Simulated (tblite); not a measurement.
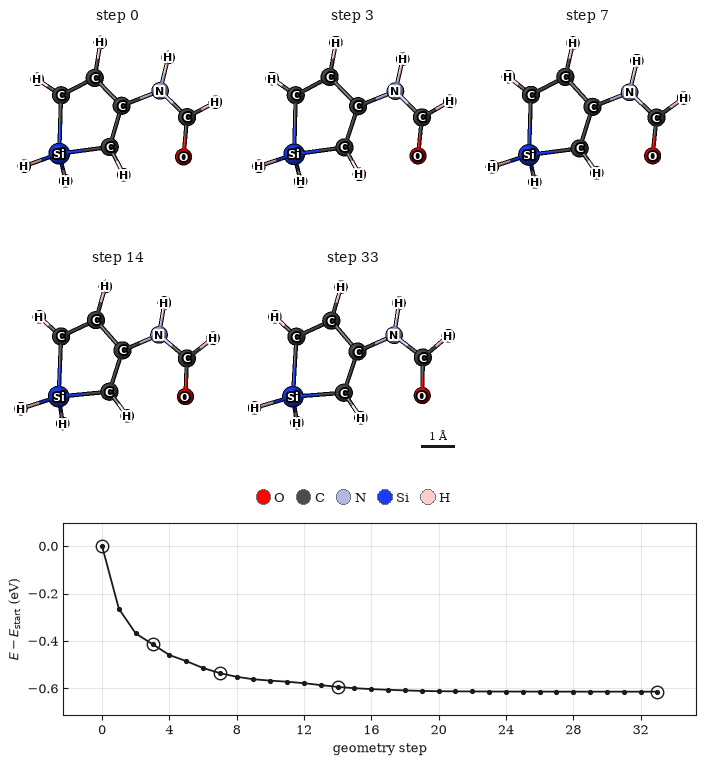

Frames of a relaxation of C5H7NOSi, marked on the history of the run. The picture is a ball-and-stick view, seen at a tilt.

Theory: tblite 0.8.0, GFN2-xTB geometry optimisation, gas phase. 

Describe the path.

Answer. The atom that moves furthest after the best rigid fit is an H atom (0.29 Å). Largest moves by element: H 0.29 Å, O 0.16 Å, C 0.13 Å, N 0.08 Å, Si 0.05 Å. Near-neighbour distances that change, for instance: C–N 1.463 → 1.398 Å, C–C 1.406 → 1.465 Å, H–N 1.062 → 1.011 Å, C–O 1.253 → 1.203 Å. Among the angles between lasting bonds that change: C–C–H 132.3° → 121.9°, Si–C–H 119.1° → 128.9°, O–C–H 113.8° → 122.3°. After 33 geometry steps the energy has fallen by 0.613 eV. The run took 0.37 s on 1 thread of Arm Neoverse N1, with other jobs on the host. From step 0 to 3: a C atom moves most (0.06 Å), energy −0.413 eV. From step 3 to 7: an H atom moves most (0.12 Å), energy −0.122 eV. From step 7 to 14: the O atom moves most (0.11 Å), energy −0.058 eV. From step 14 to 33: an H atom moves most (0.08 Å), energy −0.020 eV.
